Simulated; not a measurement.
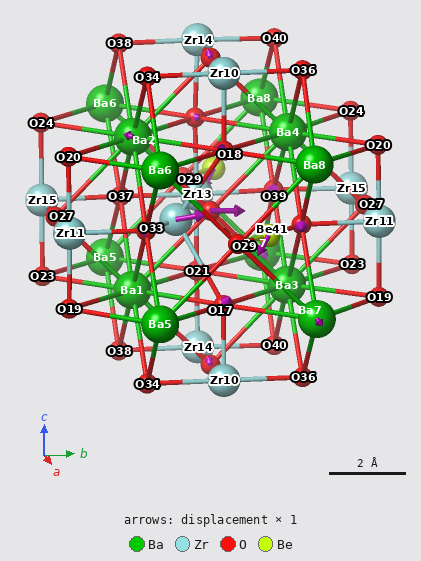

A relaxation of a defect cell of composition Ba₈Zr₈O₂₄Be. The starting structure is drawn; purple arrows show the displacements, at their true length.

A ball-and-stick model of the atoms within 5.8 Å of the atom that moves most (axes of the cell of the calculation (origin shifted)), seen slightly off an axis.

The calculation used DFT, PBEsol, PAW, plane waves. Settings: plane-wave cutoff 420 eV; k-point mesh 1 × 1 × 1; mesh shifted by (0.25, 0.25, 0.25); no spin polarisation; atoms relaxed in a fixed cell; force threshold 0.03 eV/Å; at most 80 steps.

Q: Describe the change and its energy.

A: An O atom moves most: 1.00 Å roughly along +b. By element the largest moves are O 1.00 Å, Zr 0.87 Å, Be 0.64 Å, Ba 0.30 Å. The cell stays as it was. Some distances before and after: Ba–O 2.956 → 3.967 Å, Be–O 2.572 → 1.635 Å, Ba–O 2.959 → 3.837 Å, Ba–Zr 2.546 → 3.360 Å. New bonds form: Be–O (2.57 → 1.63 Å), Be–Zr (3.01 → 2.24 Å). Bonds break: Ba–O (2.96 → 3.97 Å). Bond angles that change, for instance: O–Be–O 177.3° → 127.8°, Ba–O–Ba 89.8° → 123.9°, O–Zr–O 90.7° → 123.5°. The energy falls by 20.298 eV per cell of the calculation in 19 geometry steps. The largest force component goes from 31 to 0.029 eV/Å. Cost: 94 s on 7 threads of Arm Neoverse-V2, peak memory 1.2 GiB.

Limits of the set-up: the periodic images lie only 8.4 Å apart, so the values are limited by the cell's size.
